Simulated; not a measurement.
# Single-point calculation, with input and output: C2HClO2 (charge −1)

C2HClO2, charge −1, multiplicity 2, set up with UKS TPSS/cc-pVDZ.

The geometry comes from this level: PBE0-D4/def2-TZVP.

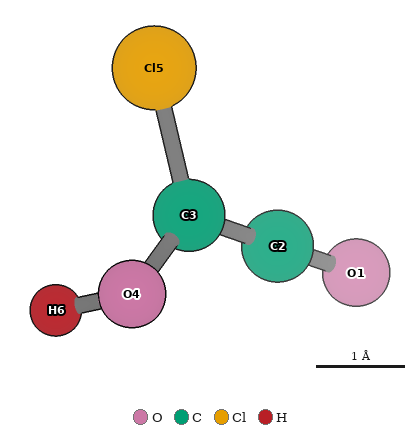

Figure 1. The structure as given in the input (ball-and-stick view, seen at a tilt; atoms are numbered from 1 in the order of the input). Bond lengths as drawn: C–C 1.32 Å, C–Cl 1.73 Å, C–O 1.16 to 1.36 Å and H–O 0.97 Å.

**The input**
```yaml
crystal:
  periodic: [false, false, false]
  atoms:
    - {symbol: O, position_ang: [0.637567, -2.212212, -0.077381]}
    - {symbol: C, position_ang: [0.338710, -1.093577, -0.131680]}
    - {symbol: C, position_ang: [0.009077, 0.178663, -0.204248]}
    - {symbol: O, position_ang: [0.264998, 1.046516, 0.806209]}
    - {symbol: Cl, position_ang: [-0.646924, 0.753222, -1.694314]}
    - {symbol: H, position_ang: [-0.561427, 1.263289, 1.255213]}
basis:
  gaussian: {orbitals: cc-pVDZ}
total_charge: -1
magnetization: {spin_polarized: true, initial_magnetization: 1}
hamiltonian: {xc: {name: TPSS}}
accuracy: high
```

Machine: 2 threads of Arm Neoverse V2, 23 GiB of memory available, shared host.

Command:
```bash
dft run in.yaml --threads 2 --pin off --events-out ev --progress --plain --max-ram 4352MiB
```

**What the program printed**
```
Error: YAML parse error: error: line 14 column 19: hamiltonian.xc: no functional is named "TPSS"; the names, which are not case-sensitive, are SVWN5, SPW92, PBE, PBE0, PBEsol, revPBE, revPBE0, RPBE, rPW86-PBE, HSE06, wPBEh, LC-wPBE, HISS, HF, BLYP, B3LYP, B3LYP5, BHLYP, CAM-B3LYP, r2SCAN, r2SCANh, r2SCAN0, r2SCAN50, B97, wB97, wB97X, wB97X-V, B97M-V, wB97M-V, B2PLYP, B2GP-PLYP, PBE0-DH, PBE-QIDH
  --> <input>:14:19
   |
12 | total_charge: -1
13 | magnetization: {spin_polarized: true, initial_magnetization: 1}
14 | hamiltonian: {xc: {name: TPSS}}
   |                   ^ hamiltonian.xc: no functional is named "TPSS"; the names, which are not case-sensitive, are SVWN5, SPW92, PBE, PBE0, PBEsol, revPBE, revPBE0, RPBE, rPW86-PBE, HSE06, wPBEh, LC-wPBE, HISS, HF, BLYP, B3LYP, B3LYP5, BHLYP, CAM-B3LYP, r2SCAN, r2SCANh, r2SCAN0, r2SCAN50, B97, wB97, wB97X, wB97X-V, B97M-V, wB97M-V, B2PLYP, B2GP-PLYP, PBE0-DH, PBE-QIDH
15 | accuracy: high
   |
```

**Outcome**

```tsv
quantity	value
outcome	refused by the program
```

**Diagnosis**

A setting was made wrong on purpose: method. The program refused the input: “YAML parse error: error: line 14 column 19: hamiltonian.xc: no functional is named "TPSS" …”

Run time: the run behind this (6 atoms in its input) lasted 0.05 s of wall time on 2 threads of Arm Neoverse V2. The machine was shared, and the program was a development build.
